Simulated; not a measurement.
# Band structure of WSeS

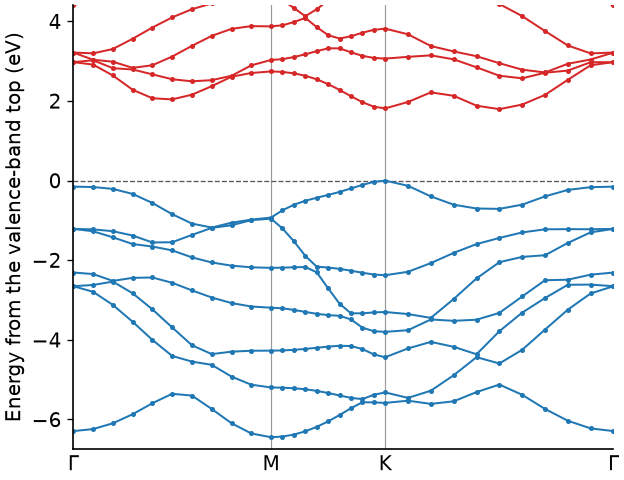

A single layer of WSeS with a hexagonal cell, 3.3 Å from its lowest to its highest nuclei, a = 3.221 Å in the plane. The bands below were computed with PBE (a plane-wave cutoff of 420 eV and 9 × 9 × 1 k-points). Dots are the computed points. Zero is the top of the valence band.

On the lines shown, the highest filled state is at K, the lowest empty one between K and Γ (about 50 % of the way from K). That makes an indirect gap of 1.79 eV. Vertical transitions start at 1.81 eV, at K. The uppermost set of filled bands, seven in number, spans 6.4 eV on these lines. PBE as a rule gives too small a gap, so the measured one is probably larger. Spin–orbit coupling is left out.

Cost of the run (SCF and bands, PBE, WSeS, 3 atoms, k-mesh 9×9×1, cutoff 420 eV): 5.5 s of wall time on 4 threads of Arm Neoverse V1, shared host.
